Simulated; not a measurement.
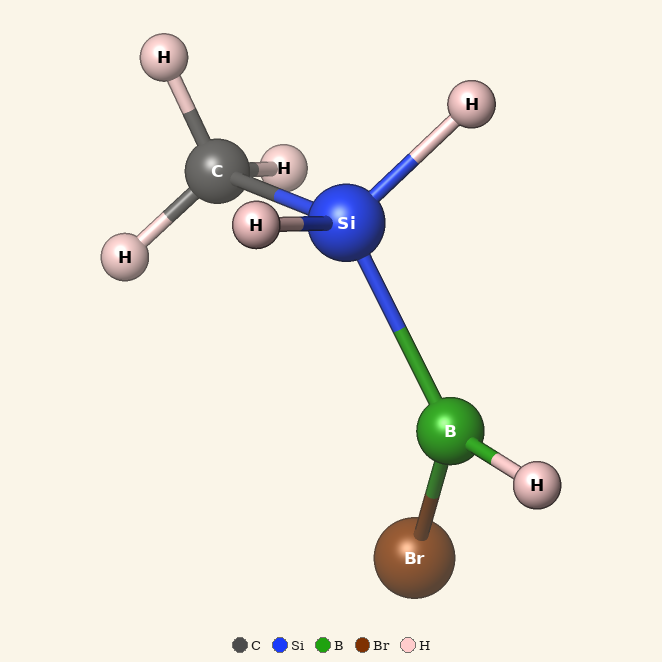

Depth is shown by fading: the farther an atom, the more it takes the colour of the background. The geometry was computed by an optimisation with PBE0-D4/def2-TZVP. No frequency run is at hand to confirm it as a minimum.

Which symmetry elements does this geometry have?

It has 1 mirror plane, so the point group is Cs. The group has 2 operations. The geometry is achiral, and symmetry allows a dipole moment.

The PBE0-D4/def2-TZVP relaxation behind this (10 atoms in its input) took 27 s (wall time) on 4 threads of Intel Xeon at 2.6 GHz. The host was shared, so the time is rough. The program was a development build.
